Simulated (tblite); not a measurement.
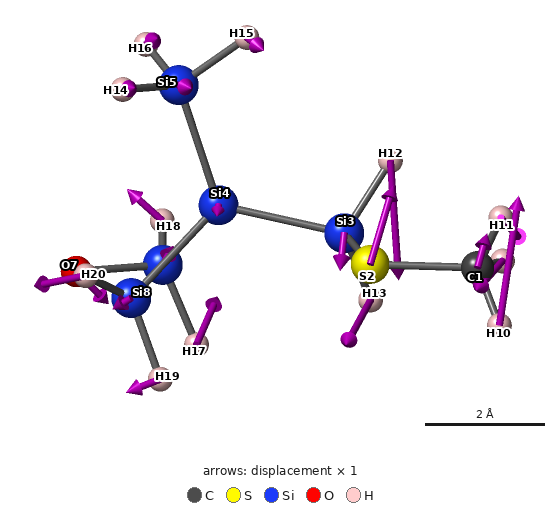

A relaxation of CH12OSSi5. The starting structure is drawn; purple arrows show the displacements, at their true length. The two geometries are superimposed by the best rigid fit.

The picture is a ball-and-stick view, seen at a tilt.

These are results of GFN2-xTB geometry optimisation, gas phase (tblite 0.8.0), not measurements. 

Which element moves most?

Answer. Hydrogen: up to 2.22 Å, against 1.47 Å for sulfur.

What did the optimiser do to the structure, and how much energy did it gain?

Answer. The atom that moves furthest after the best rigid fit is an H atom (2.22 Å). By element the largest moves are H 2.22 Å, S 1.47 Å, O 0.89 Å, Si 0.70 Å, C 0.65 Å. Among the contacts that change: Si–Si 2.380 → 2.822 Å, Si–Si 2.194 → 2.346 Å, Si–Si 2.221 → 2.370 Å, Si–Si 2.207 → 2.325 Å. Bond angles that change, for instance: Si–O–Si 87.8° → 117.2°, Si–Si–H 110.3° → 123.3°, Si–Si–H 107.6° → 120.1°. Among other motions, torsion angles change about Si–Si by about 80°, C–S by about 50°, O–Si by about 45°. After 272 geometry steps the energy has fallen by 1.985 eV.

Run time: the GFN2-xTB geometry optimisation behind this (20 atoms in its input) took 7.5 s of wall time on one thread of Arm Neoverse N1, with a peak memory of 0.18 GiB. The host was shared with other jobs, which can slow a run.
